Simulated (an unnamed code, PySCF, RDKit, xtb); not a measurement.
# C2H4AlO: from the formula to a structure, part 2 of 3

Task: start from the formula C2H4AlO (odd number of electrons), draw up candidate structures, narrow them down in stages, and characterise the one that lies lowest at 298.15 K.

xtb, the unnamed code and PySCF; isolated molecules.

## (5) Third filter: density-functional geometries

6 candidates are relaxed at B3LYP-D3(BJ)/def2-SVP (chosen among the lowest in one piece). The first, c634b:

Input file input.yaml:

```yaml
basis:
  gaussian:
    orbitals: def2-SVP
crystal:
  periodic: [false, false, false]
  atoms:
    - {symbol: C, position_ang: [0.515344, 0.519419, 0.428150]}
    - {symbol: C, position_ang: [0.679692, 1.731585, -0.091877]}
    - {symbol: Al, position_ang: [-0.181290, 0.416968, 2.336003]}
    - {symbol: O, position_ang: [-0.470101, -0.935958, 3.236896]}
    - {symbol: H, position_ang: [-0.621465, -1.744169, 3.713109]}
    - {symbol: H, position_ang: [0.761076, -0.341920, -0.192790]}
    - {symbol: H, position_ang: [0.449586, 2.622120, 0.481203]}
    - {symbol: H, position_ang: [1.045472, 1.911324, -1.096043]}
magnetization:
  spin_polarized: true
  initial_magnetization: 1
hamiltonian:
  xc: {name: B3LYP}
  dispersion: d3bj
relax:
  f_tol: 0.003
```

Run with:

```bash
$ dft run input.yaml --threads 2 --pin off --max-ram 4350MiB --events-out events.jsonl --progress --plain --runs-dir runs
```

The log of the run:

```text
Warning: RAYON_NUM_THREADS=2 ignored (pool sized by the plan → 2); use --threads N
The last accepted step is kept in runs//last_step.txt (removed where the run ends without a failure and the disk answers)
Functional definition: B3LYP
  name "B3LYP"
  parameter a0 = 0.2
  parameter ax = 0.72
  parameter ac = 0.81
  exchange = (1 - a0 - ax)*slater_x + ax*b88_x + a0*exact_x
  correlation = (1 - ac)*vwn_rpa_c + ac*lyp_c
860 factors; integrals over basis functions are off by at most 3.2e-4 eV
mean field evaluation 1: about -10755.7520 eV, gradient 6.0e1 eV
mean field evaluation 2: about -10659.1570 eV, gradient 1.2e2 eV
mean field evaluation 4: about -10774.2518 eV, gradient 2.4e1 eV
mean field evaluation 8: about -10777.8396 eV, gradient 4.4e-1 eV
mean field evaluation 16: about -10777.8553 eV, gradient 4.9e-4 eV
mean field -10777.85530226 eV, -396.0788768654 hartree, gradient 5.0e-5 eV, S^2 0.752577; 0 other end points of the search recorded, 0 dependent functions left out
the calculation of the forces begins
reference -10777.85554054 eV, -396.0788856219 hartree; 19, 18 occupied and 61, 62 virtual orbitals, 860 factors
relax step   1: F+E_penalty+E_count = -10778.11129349 eV  Δ(F+E_penalty+E_count) = +0.000e0 eV  max|allowed force component| = 1.048e0 eV/Å  Δτ_max = 0.0000 Å  (32 SCF iters, accepted)
these checks for a lower state are left out or cut short: starts, cluster_reference, orbital_swaps, neighbouring_geometries, increment
860 factors; integrals over basis functions are off by at most 3.6e-4 eV
mean field -10777.91967436 eV, -396.0812424964 hartree, gradient 1.4e-5 eV, S^2 0.752445; 0 other end points of the search recorded, 0 dependent functions left out
the calculation of the forces begins
reference -10777.91991046 eV, -396.0812511729 hartree; 19, 18 occupied and 61, 62 virtual orbitals, 860 factors
relax step   2: F+E_penalty+E_count = -10778.17672380 eV  Δ(F+E_penalty+E_count) = -6.543e-2 eV  max|allowed force component| = 4.532e-1 eV/Å  Δτ_max = 0.1121 Å  (33 SCF iters, accepted)
these checks for a lower state are left out or cut short: starts, cluster_reference, orbital_swaps, neighbouring_geometries, increment
860 factors; integrals over basis functions are off by at most 3.8e-4 eV
mean field evaluation 32: about -10777.9305 eV, gradient 1.6e-4 eV
mean field -10777.93048189 eV, -396.0816396657 hartree, gradient 2.5e-5 eV, S^2 0.752371; 0 other end points of the search recorded, 0 dependent functions left out
the calculation of the forces begins
reference -10777.93071635 eV, -396.0816482822 hartree; 19, 18 occupied and 61, 62 virtual orbitals, 860 factors
relax step   3: F+E_penalty+E_count = -10778.18836246 eV  Δ(F+E_penalty+E_count) = -1.164e-2 eV  max|allowed force component| = 2.316e-1 eV/Å  Δτ_max = 0.1131 Å  (32 SCF iters, accepted)
[... from here on, the SCF cycles and remarks between the steps are left out ...]
relax step   4: F+E_penalty+E_count = -10778.18585843 eV  Δ(F+E_penalty+E_count) = +2.504e-3 eV  max|allowed force component| = 2.582e-1 eV/Å  Δτ_max = 0.0353 Å  (33 SCF iters, rejected (line search))
relax step   5: F+E_penalty+E_count = -10778.19200968 eV  Δ(F+E_penalty+E_count) = -3.647e-3 eV  max|allowed force component| = 6.224e-2 eV/Å  Δτ_max = 0.0176 Å  (34 SCF iters, accepted)
relax step   6: F+E_penalty+E_count = -10778.19365502 eV  Δ(F+E_penalty+E_count) = -1.645e-3 eV  max|allowed force component| = 1.286e-1 eV/Å  Δτ_max = 0.0163 Å  (34 SCF iters, accepted)
relax step   7: F+E_penalty+E_count = -10778.19504379 eV  Δ(F+E_penalty+E_count) = -1.389e-3 eV  max|allowed force component| = 8.848e-2 eV/Å  Δτ_max = 0.0152 Å  (35 SCF iters, accepted)
relax step   8: F+E_penalty+E_count = -10778.19549629 eV  Δ(F+E_penalty+E_count) = -4.525e-4 eV  max|allowed force component| = 1.083e-1 eV/Å  Δτ_max = 0.0072 Å  (29 SCF iters, accepted)
relax step   9: F+E_penalty+E_count = -10778.14320306 eV  Δ(F+E_penalty+E_count) = +5.229e-2 eV  max|allowed force component| = 2.290e0 eV/Å  Δτ_max = 0.1953 Å  (39 SCF iters, rejected (line search))
relax step  10: F+E_penalty+E_count = -10778.20095860 eV  Δ(F+E_penalty+E_count) = -5.462e-3 eV  max|allowed force component| = 1.986e-1 eV/Å  Δτ_max = 0.0410 Å  (32 SCF iters, accepted)
relax step  11: F+E_penalty+E_count = -10778.21740934 eV  Δ(F+E_penalty+E_count) = -1.645e-2 eV  max|allowed force component| = 8.777e-1 eV/Å  Δτ_max = 0.1000 Å  (32 SCF iters, accepted)
relax step  12: F+E_penalty+E_count = -10778.19714726 eV  Δ(F+E_penalty+E_count) = +2.026e-2 eV  max|allowed force component| = 1.923e0 eV/Å  Δτ_max = 0.1421 Å  (34 SCF iters, rejected (line search))
relax step  13: F+E_penalty+E_count = -10778.24422893 eV  Δ(F+E_penalty+E_count) = -2.682e-2 eV  max|allowed force component| = 6.763e-1 eV/Å  Δτ_max = 0.0711 Å  (33 SCF iters, accepted)
relax step  14: F+E_penalty+E_count = -10778.27066677 eV  Δ(F+E_penalty+E_count) = -2.644e-2 eV  max|allowed force component| = 4.360e-1 eV/Å  Δτ_max = 0.0749 Å  (34 SCF iters, accepted)
relax step  15: F+E_penalty+E_count = -10778.27001838 eV  Δ(F+E_penalty+E_count) = +6.484e-4 eV  max|allowed force component| = 5.552e-1 eV/Å  Δτ_max = 0.1124 Å  (34 SCF iters, rejected (line search))
relax step  16: F+E_penalty+E_count = -10778.28524276 eV  Δ(F+E_penalty+E_count) = -1.458e-2 eV  max|allowed force component| = 2.367e-1 eV/Å  Δτ_max = 0.0535 Å  (34 SCF iters, accepted)
relax step  17: F+E_penalty+E_count = -10778.29454198 eV  Δ(F+E_penalty+E_count) = -9.299e-3 eV  max|allowed force component| = 1.574e-1 eV/Å  Δτ_max = 0.0563 Å  (33 SCF iters, accepted)
relax step  18: F+E_penalty+E_count = -10778.30039778 eV  Δ(F+E_penalty+E_count) = -5.856e-3 eV  max|allowed force component| = 4.934e-2 eV/Å  Δτ_max = 0.0844 Å  (32 SCF iters, accepted)
relax step  19: F+E_penalty+E_count = -10778.30058008 eV  Δ(F+E_penalty+E_count) = -1.823e-4 eV  max|allowed force component| = 1.652e-2 eV/Å  Δτ_max = 0.0102 Å  (28 SCF iters, accepted)
relax step  20: F+E_penalty+E_count = -10778.30059271 eV  Δ(F+E_penalty+E_count) = -1.263e-5 eV  max|allowed force component| = 4.896e-3 eV/Å  Δτ_max = 0.0033 Å  (23 SCF iters, accepted)
relax step  21: F+E_penalty+E_count = -10778.30059161 eV  Δ(F+E_penalty+E_count) = +1.098e-6 eV  max|allowed force component| = 7.042e-3 eV/Å  Δτ_max = 0.0008 Å  (23 SCF iters, rejected (line search))
these checks for a lower state are left out or cut short: starts, cluster_reference, orbital_swaps, neighbouring_geometries, increment
860 factors; integrals over basis functions are off by at most 3.7e-4 eV
mean field -10778.04239954 eV, -396.0857525634 hartree, gradient 1.6e-5 eV, S^2 0.752084; 0 other end points of the search recorded, 0 dependent functions left out
the calculation of the forces begins
reference -10778.04263044 eV, -396.0857610491 hartree; 19, 18 occupied and 61, 62 virtual orbitals, 860 factors
relax step  22: F+E_penalty+E_count = -10778.30059485 eV  Δ(F+E_penalty+E_count) = -2.140e-6 eV  max|allowed force component| = 1.172e-3 eV/Å  Δτ_max = 0.0004 Å  (24 SCF iters, accepted)
860 factors; integrals over basis functions are off by at most 3.7e-4 eV
mean field evaluation 160: about -10778.0424 eV, gradient 1.6e-5 eV
mean field -10778.04239954 eV, -396.0857525634 hartree, gradient 1.6e-5 eV, S^2 0.752084; 1 other end points of the search recorded, 0 dependent functions left out
the calculation of the forces begins
reference -10778.04263044 eV, -396.0857610491 hartree; 19, 18 occupied and 61, 62 virtual orbitals, 860 factors
Total energy: -10778.30082576 eV, -396.0952495519 hartree
Atom 0 at     0.481932     0.567044     0.525439 Å, force     0.000333     0.000096    -0.000968 eV/Å
Atom 1 at     0.671976     1.752613    -0.076176 Å, force    -0.000064    -0.000597     0.000241 eV/Å
Atom 2 at    -0.185331     0.381628     2.364792 Å, force    -0.000481    -0.000111     0.001172 eV/Å
Atom 3 at    -0.351092    -1.231604     2.927568 Å, force    -0.000135    -0.000004     0.000154 eV/Å
Atom 4 at    -0.663051    -1.494761     3.798773 Å, force     0.000191     0.000099    -0.000264 eV/Å
Atom 5 at     0.715273    -0.341440    -0.051201 Å, force     0.000043     0.000168    -0.000075 eV/Å
Atom 6 at     0.463190     2.703756     0.430265 Å, force     0.000266    -0.000190    -0.000649 eV/Å
Atom 7 at     1.045417     1.842134    -1.104809 Å, force    -0.000153     0.000538     0.000389 eV/Å
Dipole moment:    -0.059547     0.108443     0.155487 e Å
```

Run time: 95 s. Hardware: 2 threads of Intel Xeon at 2.50GHz (Skylake/Cascade Lake), shared host.

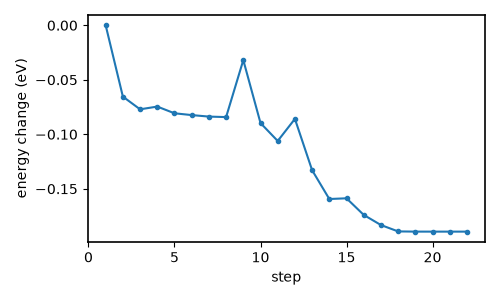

Energy along the run, all evaluated steps.

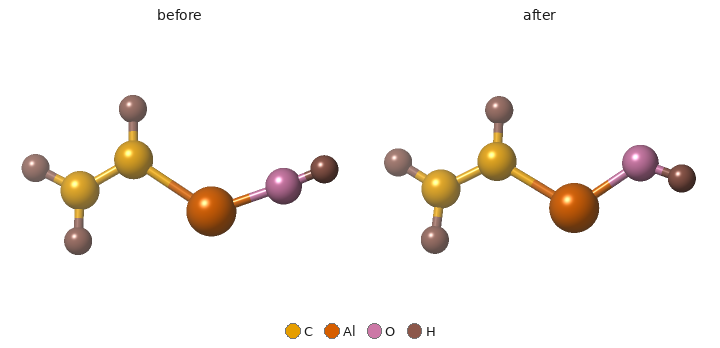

Before and after, at one scale.

After the run. Bond lengths: C1–C2 1.343 Å, C1–Al3 1.965 Å, Al3–O4 1.717 Å, O4–H5 0.962 Å, C1–H6 1.101 Å, C2–H7 1.098 Å, C2–H8 1.098 Å. Angles: C2–C1–Al3 123.4°, C1–Al3–O4 115.4°, C1–C2–H7 122.1°, C1–C2–H8 122.7°, C2–C1–H6 117.6°, Al3–C1–H6 119.0°, Al3–O4–H5 125.8°, H7–C2–H8 115.2°.

## (6) Ranking at B3LYP-D3(BJ)/def2-SVP

| label | spin | r2SCAN-D4/def2-SVP (kcal/mol) | B3LYP-D3(BJ)/def2-SVP, relaxed (kcal/mol) | time |
| --- | --- | --- | --- | --- |
| c634b | doublet | 0.0 | 0.0 | 95 s |
| c735a | doublet | 1.1 | 0.2 | 81 s |
| c281a | doublet | 0.8 | 0.5 | 60 s |
| c844a | doublet | 1.8 | 6.7 | 34 s |
| c368a | doublet | 8.4 | 8.9 | 80 s |
| c007b | doublet | 8.8 | 9.1 | 2 min |

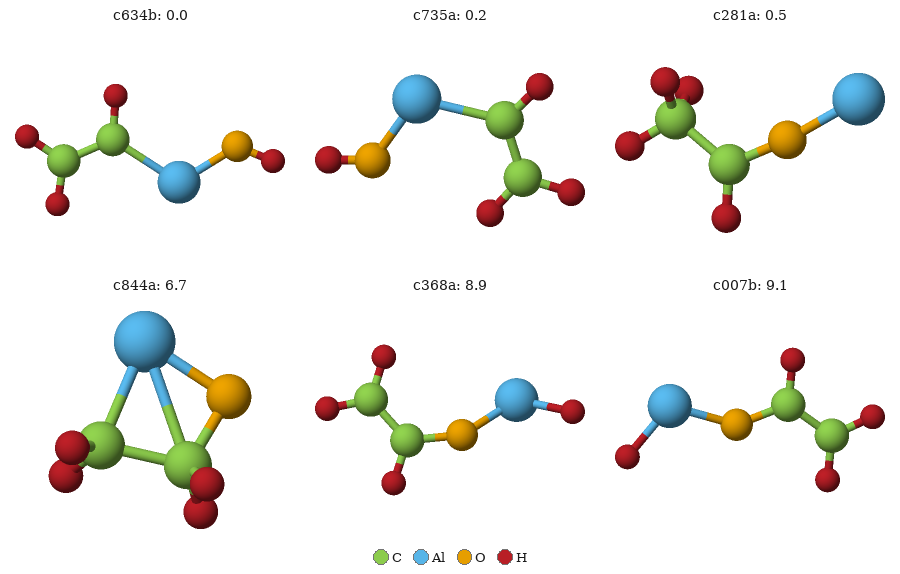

The relaxed structures, with energies at B3LYP-D3(BJ)/def2-SVP in kcal/mol.

## (7) Harmonic analysis of the finalists

The lowest few in one piece go on as finalists (c368a, c007b drop out). Harmonic vibrations at B3LYP-D3(BJ)/def2-SVP test each finalist and give the zero-point energy and the thermal terms. The first, c634b:

Input file input.yaml:

```yaml
crystal:
  periodic: [false, false, false]
  atoms:
    - symbol: C
      position_ang: [0.481932, 0.567044, 0.525439]
    - symbol: C
      position_ang: [0.671976, 1.752613, -0.076176]
    - symbol: Al
      position_ang: [-0.185331, 0.381628, 2.364792]
    - symbol: O
      position_ang: [-0.351092, -1.231604, 2.927568]
    - symbol: H
      position_ang: [-0.663051, -1.494761, 3.798773]
    - symbol: H
      position_ang: [0.715273, -0.341440, -0.051201]
    - symbol: H
      position_ang: [0.463190, 2.703756, 0.430265]
    - symbol: H
      position_ang: [1.045417, 1.842134, -1.104809]
basis:
  gaussian: {orbitals: def2-SVP}
hamiltonian: {xc: {name: B3LYP}, dispersion: d3bj}
magnetization: {spin_polarized: true, initial_magnetization: 1}
phonons: {}
scf: {lower_state_search: off}
```

Run with:

```bash
$ dft run input.yaml --threads 2 --pin off --max-ram 4350MiB --events-out events.jsonl --progress --plain --runs-dir runs
```

The log of the run, shortened:

```text
Warning: RAYON_NUM_THREADS=2 ignored (pool sized by the plan → 2); use --threads N
Functional definition: B3LYP
  name "B3LYP"
[...]
858 factors; integrals over basis functions are off by at most 3.8e-4 eV
[...]
mean field -10778.04239772 eV, -396.0857524968 hartree, gradient 7.1e-6 eV, S^2 0.752084; 0 other end points of the search recorded, 0 dependent functions left out
[...]
Atom 6 at     0.463190     2.703756     0.430265 Å, force     0.000267    -0.000167    -0.000655 eV/Å
Atom 7 at     1.045417     1.842134    -1.104809 Å, force    -0.000149     0.000543     0.000375 eV/Å
Dipole moment:    -0.059546     0.108443     0.155487 e Å
Vibrations: 65.47 141.52 285.10 348.28 444.58 526.06 607.30 838.90 978.18 992.50 1042.32 1243.22 1413.51 1641.17 3088.44 3103.51 3176.83 3912.77 cm⁻¹, zero-point energy 1.478491 eV
Checks for a lower state left out: stability, starts, cluster_reference, orbital_swaps, neighbouring_geometries, increment
```

Wall time 2.3 min (2 threads of Intel Xeon at 2.50GHz (Skylake/Cascade Lake), shared host).

## (8) Thermal terms of the finalists

At 298.15 K and 1 atm, ideal gas, rigid rotor and harmonic oscillator:

| label | SMILES | spin | point group | lowest mode (cm⁻¹) | zero-point (kcal/mol) | G − E (kcal/mol) |
| --- | --- | --- | --- | --- | --- | --- |
| c634b | C=[CH][Al][OH] | doublet | Cs | 65 | 34.1 | 15.4 |
| c735a | C=[CH][Al][OH] | doublet | Cs | 107 | 34.2 | 15.7 |
| c281a | C[CH][O][Al] | doublet | C1 | 76 | 34.3 | 15.0 |
| c844a | [CH2]1[CH2][Al][O]1 ‡ | doublet | Cs | 167 | 35.9 | 18.5 |

Chiral structures get −RT ln 2 for their mirror image.

‡ marks the bonded skeleton alone, with all bonds drawn single: no Lewis structure was assigned that passes a check against the bond lengths.

## (9) Energies at the top level

Each finalist gets a single point at CCSD(T)/def2-SVP + MP2/def2-TZVPP - MP2/def2-SVP.

c634b, CCSD(T)/def2-SVP:

Input file input.yaml:

```yaml
crystal:
  periodic: [false, false, false]
  atoms:
    - {symbol: C, position_ang: [0.481932, 0.567044, 0.525439]}
    - {symbol: C, position_ang: [0.671976, 1.752613, -0.076176]}
    - {symbol: Al, position_ang: [-0.185331, 0.381628, 2.364792]}
    - {symbol: O, position_ang: [-0.351092, -1.231604, 2.927568]}
    - {symbol: H, position_ang: [-0.663051, -1.494761, 3.798773]}
    - {symbol: H, position_ang: [0.715273, -0.341440, -0.051201]}
    - {symbol: H, position_ang: [0.463190, 2.703756, 0.430265]}
    - {symbol: H, position_ang: [1.045417, 1.842134, -1.104809]}
basis:
  gaussian:
    orbitals: def2-SVP
magnetization:
  spin_polarized: true
  initial_magnetization: 1
correlation:
  method: ccsd_t
  frozen_orbitals: {C: 1, O: 1, H: 0, Al: 5}
scf:
  omitted_lower_state_checks: [cluster_reference]
```

Run with:

```bash
$ dft run input.yaml --threads 2 --pin off --max-ram 4350MiB --events-out events.jsonl --progress --plain --runs-dir runs
```

The log of the run, shortened:

```text
Warning: RAYON_NUM_THREADS=2 ignored (pool sized by the plan → 2); use --threads N
Functional definition: HF
  name "HF"
[...]
787 factors; integrals over basis functions are off by at most 1.3e-3 eV
[...]
mean field -10739.01025319 eV, -394.6513476422 hartree, gradient 2.5e-6 eV, S^2 0.829462; 3 other end points of the search recorded, 0 dependent functions left out
8 core orbitals not correlated: weight in the atoms' cores, before any rotation towards them, 1.000 or more for the frozen orbitals, at most 0.000 for the correlated occupied ones
reference -10739.01025319 eV, -394.6513476422 hartree; 11, 10 occupied and 61, 62 virtual orbitals, 787 factors
second order -13.39391553 eV of doubles, -0.00000000 eV of singles
cycle   1  -13.83208757 eV  change   -4.4e-1 eV  update   1.0e-1
[...]
cycle  13  -14.40352652 eV  change   -1.4e-5 eV  update   6.5e-6
perturbative correction -0.44929360 eV, -0.0165112353 hartree
Total energy: -10753.86307332 eV, -395.1971787142 hartree
Checks for a lower state left out: cluster_reference
```

It took 17 s on 2 threads of Intel Xeon at 2.50GHz (Skylake/Cascade Lake), shared host.

## (10) c634b at MP2/def2-TZVPP

Changes to input.yaml since step 9:

```diff
@@ -12,11 +12,4 @@
 basis:
-  gaussian:
-    orbitals: def2-SVP
-magnetization:
-  spin_polarized: true
-  initial_magnetization: 1
-correlation:
-  method: ccsd_t
-  frozen_orbitals: {C: 1, O: 1, H: 0, Al: 5}
-scf:
-  omitted_lower_state_checks: [cluster_reference]
+  gaussian: {orbitals: def2-TZVPP}
+magnetization: {spin_polarized: true, initial_magnetization: 1}
+correlation: {method: mp2, frozen_orbitals: {C: 1, O: 1, H: 0, Al: 5}}
```

Run with:

```bash
$ dft run input.yaml --threads 2 --pin off --max-ram 4350MiB --events-out events.jsonl --progress --plain --runs-dir runs
```

The log of the run, shortened:

```text
Warning: RAYON_NUM_THREADS=2 ignored (pool sized by the plan → 2); use --threads N
Functional definition: HF
  name "HF"
[...]
1147 factors; integrals over basis functions are off by at most 9.1e-4 eV
[...]
mean field -10746.43024911 eV, -394.9240274628 hartree, gradient 7.0e-6 eV, S^2 0.813229; 3 other end points of the search recorded, 0 dependent functions left out
8 core orbitals not correlated: weight in the atoms' cores, before any rotation towards them, 1.000 or more for the frozen orbitals, at most 0.000 for the correlated occupied ones
reference -10746.43024911 eV, -394.9240274628 hartree; 11, 10 occupied and 172, 173 virtual orbitals, 1147 factors
second order -16.76926604 eV of doubles, -0.00000000 eV of singles
Total energy: -10763.19951515 eV, -395.5402866230 hartree
```

Run time: 20 s. Hardware: 2 threads of Intel Xeon at 2.50GHz (Skylake/Cascade Lake), shared host.

## (11) c735a at CCSD(T)/def2-SVP

Input file input.yaml:

```yaml
crystal:
  periodic: [false, false, false]
  atoms:
    - {symbol: C, position_ang: [0.476538, -0.785721, 1.145900]}
    - {symbol: C, position_ang: [1.321777, 0.258233, 1.096403]}
    - {symbol: Al, position_ang: [0.588036, 2.084009, 1.026515]}
    - {symbol: O, position_ang: [-1.130458, 2.105029, 1.037481]}
    - {symbol: H, position_ang: [-0.611270, -0.646168, 1.148159]}
    - {symbol: H, position_ang: [0.825407, -1.827014, 1.186428]}
    - {symbol: H, position_ang: [2.400684, 0.052242, 1.096902]}
    - {symbol: H, position_ang: [-1.684498, 2.890668, 1.009176]}
basis:
  gaussian: {orbitals: def2-SVP}
correlation: {method: ccsd_t, frozen_orbitals: {C: 1, O: 1, H: 0, Al: 5}}
magnetization: {spin_polarized: true, initial_magnetization: 1}
scf: {omitted_lower_state_checks: [cluster_reference]}
```

Run with:

```bash
$ dft run input.yaml --threads 2 --pin off --max-ram 4350MiB --events-out events.jsonl --progress --plain --runs-dir runs
```

The log of the run, shortened:

```text
Warning: RAYON_NUM_THREADS=2 ignored (pool sized by the plan → 2); use --threads N
Functional definition: HF
  name "HF"
[...]
788 factors; integrals over basis functions are off by at most 1.7e-3 eV
[...]
mean field -10739.00208585 eV, -394.6510474979 hartree, gradient 2.8e-6 eV, S^2 0.832074; 3 other end points of the search recorded, 0 dependent functions left out
8 core orbitals not correlated: weight in the atoms' cores, before any rotation towards them, 1.000 or more for the frozen orbitals, at most 0.000 for the correlated occupied ones
reference -10739.00208585 eV, -394.6510474979 hartree; 11, 10 occupied and 61, 62 virtual orbitals, 788 factors
second order -13.39260992 eV of doubles, -0.00000000 eV of singles
cycle   1  -13.83094818 eV  change   -4.4e-1 eV  update   1.0e-1
[...]
cycle  13  -14.40521662 eV  change   -1.1e-5 eV  update   6.1e-6
perturbative correction -0.45059730 eV, -0.0165591453 hartree
Total energy: -10753.85789976 eV, -395.1969885896 hartree
Checks for a lower state left out: cluster_reference
```

Wall time 17 s (2 threads of Intel Xeon at 2.50GHz (Skylake/Cascade Lake), shared host).

(Continued in part 3 of 3.)
